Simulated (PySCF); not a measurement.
```yaml
atoms:
  - { symbol: Sn, position_ang: [0.0000, 0.0000, -0.0148] }
  - { symbol: H, position_ang: [0.0000, 0.0000, 1.7552] }
```

Core potentials replace the inner electrons of Sn.

All numbers below come from PySCF 2.14.0, PBE0/cc-pVDZ(-PP), non-relativistic Hamiltonian with scalar-relativistic core potentials where named, at a bond length of 1.770 Å.

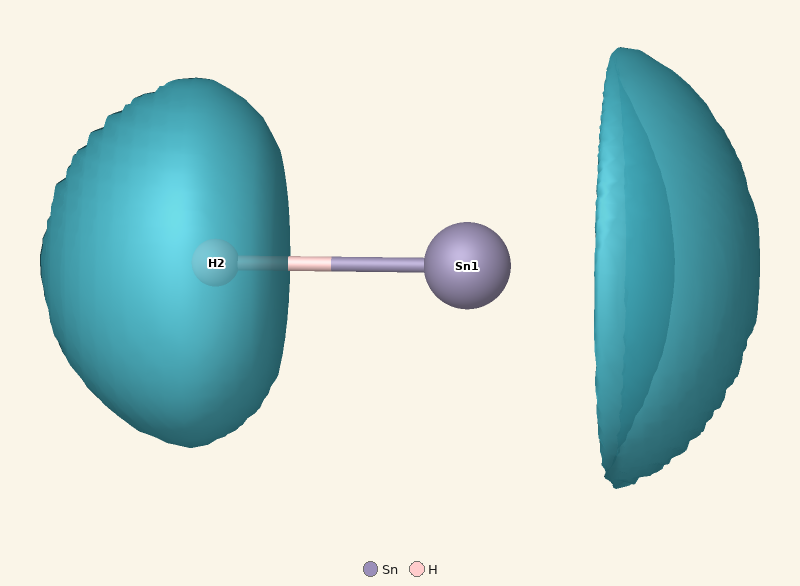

SnH (charge +1). Isosurface of the electron localisation function at 0.9 (cyan), seen from one side. Core shells and regions of very low density are left out.

> Describe the localisation domains.

The ELF exceeds this value in one region around a hydrogen nucleus and one lobe on Sn, pointing away from the bonds (lone pairs).

Values along some short contacts:
Sn–H (1.77 Å): the ELF climbs to about 1 towards the hydrogen.
